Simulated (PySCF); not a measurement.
Diborane mono OMe (CH8B2O).

PySCF calculation, ωB97X/def2-SVP, gas phase; geometry: GFN2-xTB. No frequency check shows the geometry to be a minimum. Without diffuse functions Rydberg states are missing, so the states' numbers hold for this basis only.

Input

```python
import numpy as np
from pyscf import gto, scf, dft, tdscf
from pyscf.scf import atom_ks, atom_hf
from scipy.linalg import block_diag

def solve(mol, dm0=None, hcore=None):
    mf = (dft.UKS if mol.spin else dft.RKS)(mol, xc='wb97x')
    mf.grids.level = 3
    mf = mf.density_fit(auxbasis='def2-universal-jkfit')
    mf.conv_tol, mf.max_cycle = 1e-8, 80
    if hcore is not None:
        mf.get_hcore = lambda *args: hcore
    mf.kernel(dm0)
    if not mf.converged:
        mf = mf.newton().run(mf.mo_coeff, mf.mo_occ, max_cycle=30)
    assert mf.converged, 'SCF not converged'
    return mf

mol = gto.M(atom='''
B     -0.58511     0.80740    -0.00483
O      0.76174     0.65652     0.00322
C      1.46296    -0.56964    -0.00090
H     -1.01105     1.90449     0.00014
H     -1.26720     0.02690    -0.97939
B     -1.79788    -0.61039     0.00262
H     -1.41583    -1.73107    -0.00479
H     -2.95732    -0.37530    -0.00516
H     -1.27488     0.02008     0.98550
H      1.16479    -1.19354     0.85010
H      1.27473    -1.12372    -0.92866
H      2.53001    -0.34723     0.07301
''', basis='def2-svp', charge=0, spin=0, verbose=4)
mf = solve(mol)
td = mf.TDA()
td.nstates, td.singlet, td.conv_tol = 5, True, 1e-5
td.kernel()
td.analyze()
x, y = np.array([p[0] for p in td.xy]), np.array([p[1] + 0 * p[0] for p in td.xy])
f, mu = td.oscillator_strength(), td.transition_dipole()
nto = [td.get_nto(state=i + 1, verbose=4) for i in range(len(td.e))]
# spherically averaged free atoms, for the promolecule
atm = atom_ks.get_atm_nrks(mol, xc='wb97x')
pro = block_diag(*[(atm[a[0]][2] * atm[a[0]][3]) @ atm[a[0]][2].T for a in mol._atom])
np.savez('result.npz', e=td.e, f=f, ok=td.converged, w=[n[0] for n in nto], nto=[n[1] for n in nto], x=x, y=y, c=mf.mo_coeff, occ=mf.mo_occ, eps=mf.mo_energy, pro=pro, mu=mu)
```

Command:

```sh
OMP_NUM_THREADS=1 python input.py
```

The run took 4.5 min on 1 thread of AMD EPYC (Zen 3), on a shared host, peak memory 0.57 GiB.

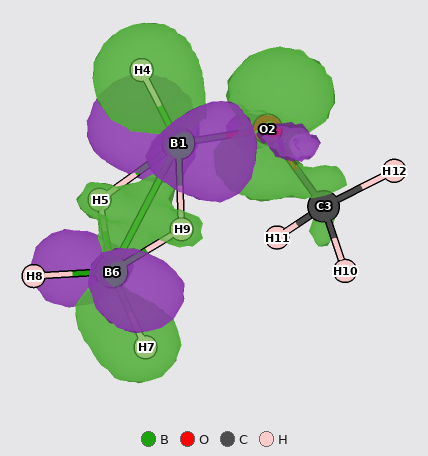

Unrelaxed difference density of S₁ less the ground state (TDA singlet states), ±0.04 e/Å³; purple: gain, green: loss.

How does the charge move on excitation?

0.73 e is displaced in all, of which about 0.4 e passes between atoms: O2 (0.21 e) and H4 (0.09 e) lose electrons and B1 (0.20 e) and B6 (0.12 e) gain them. The state: 7.77 eV (160 nm), f = 0.000 (dark); the leading pair carries 99 %; hole on O2 (31 %), B1 (15 %) and H4 (14 %), electron on B1 (35 %), B6 (25 %) and O2 (11 %); their centroids lie 0.7 Å apart.
